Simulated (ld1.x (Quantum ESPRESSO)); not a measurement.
## Pseudopotential generation for H

Hydrogen (H, Z = 1), core none, reference valence 1s0.5 (an ion of charge +0.5), valence charge 1. Computed at this level: TM potential, PBE, non-relativistic, made with ld1.x (Quantum ESPRESSO) 7.5.

Input:
```
 &input
   title='H', zed=1., rel=0, dft='PBE', iswitch=3,
   config='1s0.5 2p-2',
   nld=2, rlderiv=1.15, eminld=-3.0, emaxld=5.0, deld=0.02
 /
 &inputp
   pseudotype=2, tm=.true., lloc=-1, rcloc=0.92,
   nlcc=.false.,
   file_pseudopw='H.UPF', file_wfcaegen='ae.wfc', file_wfcncgen='nc.wfc', file_beta='beta', file_chi='chi'
 /
2
1S  1  0   0.50   0.00  1.06  1.06  0.0
2P  2  1  -2.00  -0.15  0.92  0.92  0.0
 &test
   configts(1)='1s0.5'
 /
```

Input of the test run:
```
 &input
   title='H', zed=1., rel=0, dft='PBE', iswitch=2,
   config='1s0.5 2p-2'
 /
 &test
   file_pseudo='H.UPF', nconf=2,
   configts(1)='1s0.5',
   configts(2)='1s1'
 /
```

Hardware: 1 CPU thread, shared host.

Launched with:
```bash
ld1.x < H.in > H.out
```

The program's output:
```
     Program LD1 v.7.5
     --------------------------- All-electron run ----------------------------

     H

     atomic number is  1.00
     dft =PBE   lsd =0 sic =0 latt =0  beta=0.20 tr2=1.0E-14
     Exchange-correlation= PBE
                           (   1   4   3   4   0   0   0)
     mesh = 929 r(mesh) =  99.48432 a.u. xmin = -7.00 dx = 0.01250
     1 Ry =  13.60569312 eV

     n l     nl                  e(Ry)          e(Ha)          e(eV)
     1 0     1S 1( 0.50)        -0.9320        -0.4660       -12.6808

     final scf error:  9.2E-15 reached in  17 iterations

     Etot =      -0.567894 Ry,      -0.283947 Ha,      -7.726585 eV

     Ekin =       0.559156 Ry,       0.279578 Ha,       7.607710 eV
     Encl =      -1.057478 Ry,      -0.528739 Ha,     -14.387726 eV
     Eh   =       0.165150 Ry,       0.082575 Ha,       2.246976 eV
     Exc  =      -0.234721 Ry,      -0.117361 Ha,      -3.193545 eV

     normalization and overlap integrals

     s(1S/1S) =  1.000000  <r> =   1.4210  <r2> =    2.7010  r(max) =   0.9394

     ------------------------ End of All-electron run ------------------------

     --------------------- Generating NC pseudopotential ---------------------

      Generating local potential from pseudized AE potential:
      Matching radius rcloc =   0.9200

      Local pseudo, rcloc= 0.928 Estimated cut-off energy=    26.05 Ry

      Wfc   1S  rcut= 1.051  Using Troullier-Martins method

      Wfc   2P  rcut= 0.928  Using Troullier-Martins method

     ------------------- End of pseudopotential generation -------------------

     --------------------------- All-electron run ----------------------------

     H

     atomic number is  1.00
     dft =PBE   lsd =0 sic =0 latt =0  beta=0.20 tr2=1.0E-14
     Exchange-correlation= PBE
                           (   1   4   3   4   0   0   0)
     mesh = 929 r(mesh) =  99.48432 a.u. xmin = -7.00 dx = 0.01250
     1 Ry =  13.60569312 eV

     n l     nl                  e(Ry)          e(Ha)          e(eV)
     1 0     1S 1( 0.50)        -0.9320        -0.4660       -12.6808

     final scf error:  9.2E-15 reached in  17 iterations

     Etot =      -0.567894 Ry,      -0.283947 Ha,      -7.726585 eV

     Ekin =       0.559156 Ry,       0.279578 Ha,       7.607710 eV
     Encl =      -1.057478 Ry,      -0.528739 Ha,     -14.387726 eV
     Eh   =       0.165150 Ry,       0.082575 Ha,       2.246976 eV
     Exc  =      -0.234721 Ry,      -0.117361 Ha,      -3.193545 eV

     normalization and overlap integrals

     s(1S/1S) =  1.000000  <r> =   1.4210  <r2> =    2.7010  r(max) =   0.9394

     ------------------------ End of All-electron run ------------------------

     Computing logarithmic derivative in   1.15462
     Computing logarithmic derivative in   1.15462
     Computing the partial wave expansion
     R is outside the sphere for l=    0 j= 0.00
     R is outside the sphere for l=    1 j= 0.00

     ---------------------- Testing the pseudopotential ----------------------

     H

     atomic number is  1.00   valence charge is  1.00
     dft =PBE   lsd =0 sic =0 latt =0  beta=0.20 tr2=1.0E-14
     mesh = 929 r(mesh) =  99.48432 xmin = -7.00 dx = 0.01250

     n l     nl             e AE (Ry)        e PS (Ry)    De AE-PS (Ry)
     1 0     1S   1( 0.50)       -0.93202       -0.93202       -0.00000

     eps = 7.4E-15  iter =  3

     Etot =      -0.567894 Ry,      -0.283947 Ha,      -7.726585 eV
     Etotps =    -0.567675 Ry,      -0.283837 Ha,      -7.723608 eV

     Ekin =       0.547059 Ry,       0.273529 Ha,       7.443110 eV
     Encl =      -0.936110 Ry,      -0.468055 Ha,     -12.736427 eV
     Ehrt =       0.164918 Ry,       0.082459 Ha,       2.243825 eV
     Ecxc =      -0.234106 Ry,      -0.117053 Ha,      -3.185181 eV
     Epseu=      -0.109435 Ry,      -0.054717 Ha,      -1.488935 eV

     ---------------------- End of pseudopotential test ----------------------
```

Output of the test run (extracts):
```
     ---------------------- Testing the pseudopotential ----------------------

     H

     atomic number is  1.00   valence charge is  1.00
     dft =PBE   lsd =0 sic =0 latt =0  beta=0.20 tr2=1.0E-14
     mesh = 929 r(mesh) =  99.48432 xmin = -7.00 dx = 0.01250

     n l     nl             e AE (Ry)        e PS (Ry)    De AE-PS (Ry)
     1 0     1S   1( 0.50)       -0.93202       -0.93202        0.00000

     eps = 5.2E-16  iter =  3

     Etot =      -0.567893 Ry,      -0.283947 Ha,      -7.726585 eV
     Etotps =    -0.567675 Ry,      -0.283837 Ha,      -7.723608 eV

     Ekin =       0.547058 Ry,       0.273529 Ha,       7.443110 eV
     Encl =      -0.936110 Ry,      -0.468055 Ha,     -12.736427 eV
     Ehrt =       0.164918 Ry,       0.082459 Ha,       2.243825 eV
     Ecxc =      -0.234106 Ry,      -0.117053 Ha,      -3.185181 eV
     Epseu=      -0.109435 Ry,      -0.054717 Ha,      -1.488935 eV

     ---------------------- End of pseudopotential test ----------------------

     ---------------------- Testing the pseudopotential ----------------------

     H

     atomic number is  1.00   valence charge is  1.00
     dft =PBE   lsd =0 sic =0 latt =0  beta=0.20 tr2=1.0E-14
     mesh = 929 r(mesh) =  99.48432 xmin = -7.00 dx = 0.01250

     n l     nl             e AE (Ry)        e PS (Ry)    De AE-PS (Ry)
     1 0     1S   1( 1.00)       -0.47720       -0.47733        0.00012

     eps = 8.5E-15  iter = 12

     Etot =      -0.917874 Ry,      -0.458937 Ha,     -12.488310 eV
     Etotps =    -0.917705 Ry,      -0.458852 Ha,     -12.486012 eV
     dEtot_ae =      -0.349980 Ry
     dEtot_ps =      -0.350030 Ry,   Delta E=       0.000050 Ry

     Ekin =       0.876658 Ry,       0.438329 Ha,      11.927536 eV
     Encl =      -1.696571 Ry,      -0.848286 Ha,     -23.083027 eV
     Ehrt =       0.579285 Ry,       0.289642 Ha,       7.881567 eV
     Ecxc =      -0.501990 Ry,      -0.250995 Ha,      -6.829927 eV
     Epseu=      -0.175086 Ry,      -0.087543 Ha,      -2.382161 eV

     ---------------------- End of pseudopotential test ----------------------
```

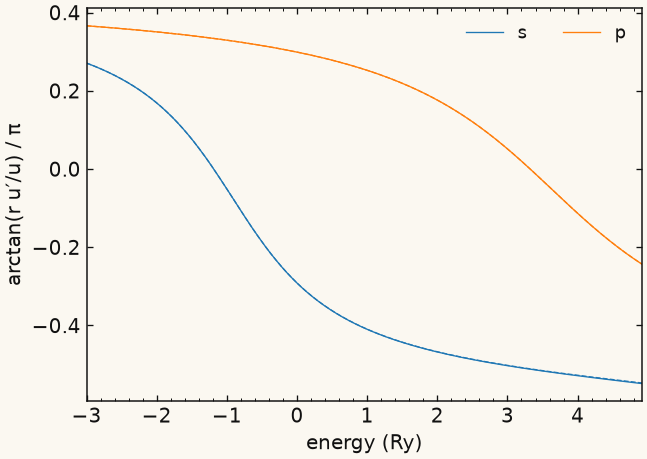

Fig. 1: Unwrapped phase arctan(r u′/u) in units of π against energy, all-electron (solid) and pseudo (dashed); the pseudo phase is matched to the all-electron one at the reference energy. Here u = r R(r).

- Ghost states: the plot shows none: the two phases stay within 0.01 rad of each other in all channels drawn. The separate test gives: no ghost state below the valence levels in the s, p, d, f channels.
- Range over which the phases agree within 0.05 rad: s: over the whole range drawn; p: over the whole range drawn.

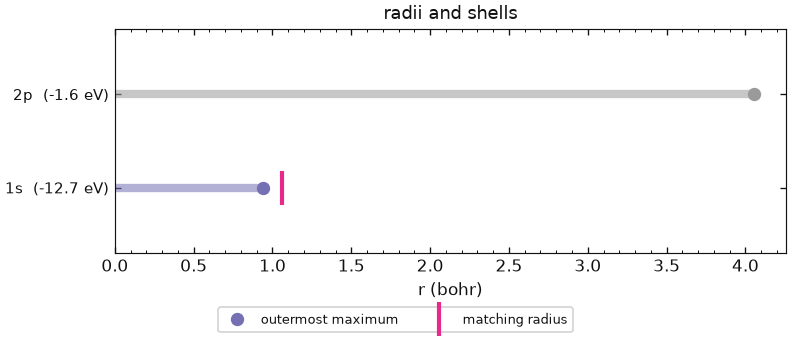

Fig. 2: Outer shells of the all-electron reference atom: each bar runs from the outermost node (or the nucleus) to the outermost maximum of u(r); the tick is the radius chosen for the pseudo-wave. Shells without a tick have no pseudo-wave of their own. Levels, nodes and maxima are from ld1.x, non-relativistic.

- Radii against the shells: 1s: 1.06 bohr, outside the maximum.

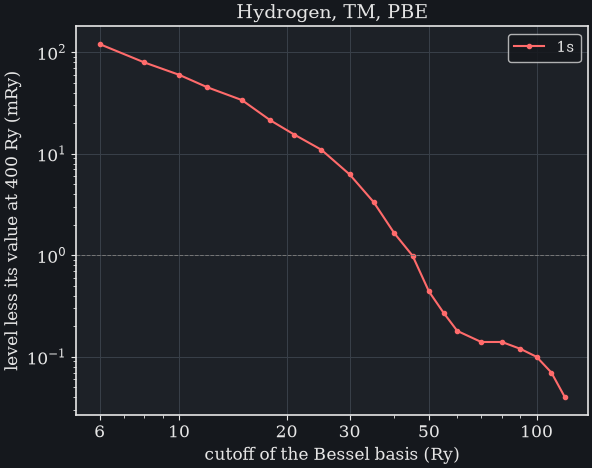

Fig. 3: The pseudo-atom Hamiltonian at the reference potential is diagonalised in spherical Bessel functions (20 bohr box) up to the cutoff. Curves: distance of each valence level from its value at 400 Ry.

- Cutoffs for 10 and 1 mRy in the occupation-weighted sum of levels: 21 Ry and 40 Ry, on the ladder of cutoffs that was run.
- Cutoffs from which each level stays within 1 mRy: 1s: 45 Ry.

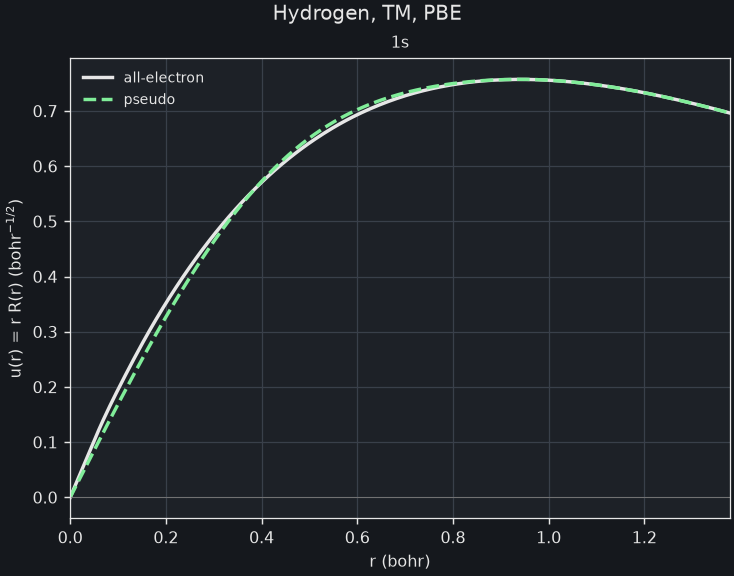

Fig. 4: Pseudo-waves (dashed) against the all-electron radial functions (solid). Reference configuration 1s0.5.

- Matching radii: 1s at 1.06 bohr. The curves merge smoothly, so the plot gives these only roughly.
- Nodes of the pseudo-waves: 1s has no node.

Results in brief:

- outcome: generated
- cutoffs needed: 21 Ry and 40 Ry (the cutoffs, on a coarse ladder, from which the occupation-weighted sum of valence levels, in a spherical-Bessel basis at the reference potential, stays within 10 and 1 mRy of its value at 400 Ry); ghost states and empty shells don't enter this sum
- ghost test: no ghost state below the valence levels in the s, p, d, f channels (spherical-Bessel basis up to 400 Ry, 20 bohr box)
- range over which the phases arctan(r u′/u) at the test radius agree within 0.05 rad (a looser test near the poles than one of phase shifts): s: over the whole range computed; p: over the whole range computed

Time and hardware: the run behind this took 0.2 s of wall time on one thread (processor not recorded).
